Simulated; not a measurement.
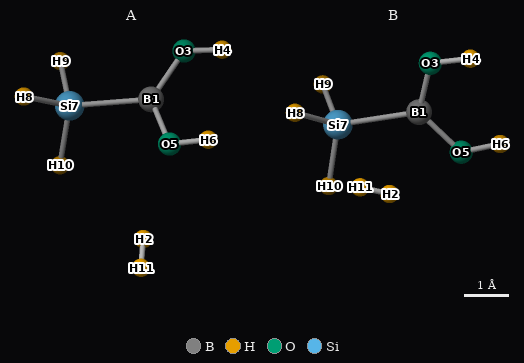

Two geometries of BSiH7O2, drawn at one scale. One is the start of a relaxation, the other its converged end. A ball-and-stick model, seen at a tilt.

Theory: RKS CAM-B3LYP/def2-SVP. Set-up: no spin polarisation; force threshold 0.03 eV/Å; at most 50 steps.

> Which of the two is the end point?

Structure A is the relaxed one. The run was meant to prepare an end point of a later path (reaction) calculation, from a guessed geometry; whether the relaxed structure still is that end point isn't judged here. Over 29 accepted moves (32 points after the start) the energy falls by 0.227 eV. The largest force component goes from 1.2 to 0.018 eV/Å. The line search rejected the trial steps at points 7, 11, 21 of the run, counted from 0. The forces were under the threshold at step 25 (counted from 0), but the run went on from there. The largest move after the best rigid fit is that of H11, 2.17 Å. Largest moves by element: H 2.17 Å, O 1.26 Å, Si 0.52 Å, B 0.33 Å. Among the contacts that change: B1–Si7 1.976 → 2.031 Å, H2–H11 0.718 → 0.765 Å, Si7–H9 1.496 → 1.491 Å. Among other motions, groups turn about B1–Si7 by about 60°.

Limits of the set-up: the start holds two separate molecules, 2.4 Å apart at their closest, whose relative position is a soft coordinate and is computed without a dispersion correction.

Timing: the CAM-B3LYP/def2-SVP relaxation behind this (11 atoms in its input) took 42 s of wall time on 4 threads of Arm Neoverse V1, with a peak memory of 0.22 GiB. The command was `dft run input.yaml --threads 4 --pin off --max-ram 5120MiB --backend cpu --events-out ev --progress --plain --runs-dir out`. The host was shared with other jobs. The program was a development build.
